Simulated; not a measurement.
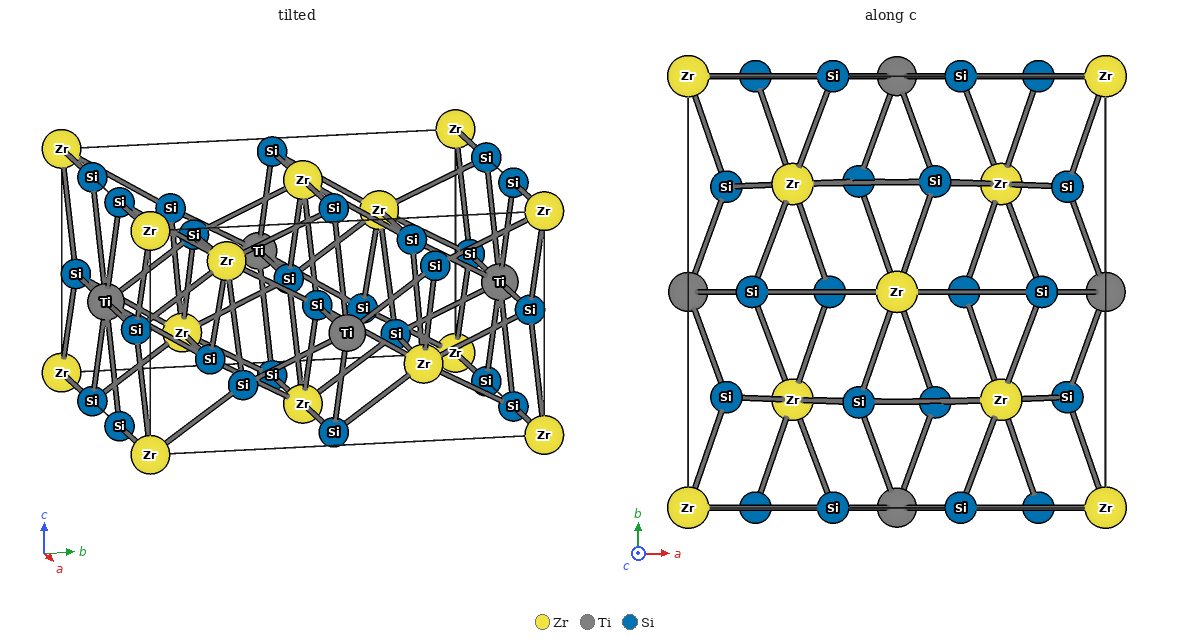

An orthographic ball-and-stick view of the structure, slightly off an axis and along the c axis. The parallelepiped is the conventional unit cell.

Zr3TiSi8, space group C222 (No. 21), a = 8.603 Å, b = 8.893 Å, c = 5.039 Å, α = 90.00°, β = 90.00°, γ = 90.00°. Starting structure: a structure type filled with these elements by a generator (whether the compound takes this form wasn't checked). Earlier steps of the study may have refined or changed the cell and positions. It went into a calculation with the program.

This one geometry was computed with an electronic-structure code (DFT, plane waves, PAW) at three levels of theory: PBE, r2SCAN and PBEsol.

### Which level gives the highest pressure at this volume, and what does that say about its equilibrium volume?

Highest: PBE (0.0 GPa), which points to the largest equilibrium volume. Lowest, with the smallest volume: PBEsol (-3.7 GPa). Levels within 0.5 GPa of each other can't be told apart.

### How does the band gap change with the level of theory?

All levels give a metal.

### Collect the results in a table.

| level | cutoff (eV) | k-mesh of the run's cell | gap (eV) | pressure (GPa) |
| --- | --- | --- | --- | --- |
| PBE | 420 | 6×6×8 | metal | 0.0 |
| r2SCAN | 500 | 6×6×8 | metal | -1.0 |
| PBEsol | 420 | 6×6×8 | metal | -3.7 |

Gaps are taken on the k-mesh, the band path or extra points of each run.

Wall time of the runs with 12 atoms in the input: PBE single point, 41 s; PBEsol single point, 41 s; r2SCAN single point, 66 s. They ran on 4 threads of Intel Xeon 6975P-C (Granite Rapids). The times give a sense of scale, and aren't a controlled comparison. The hosts were shared, so the times are rough. The program was a development build.
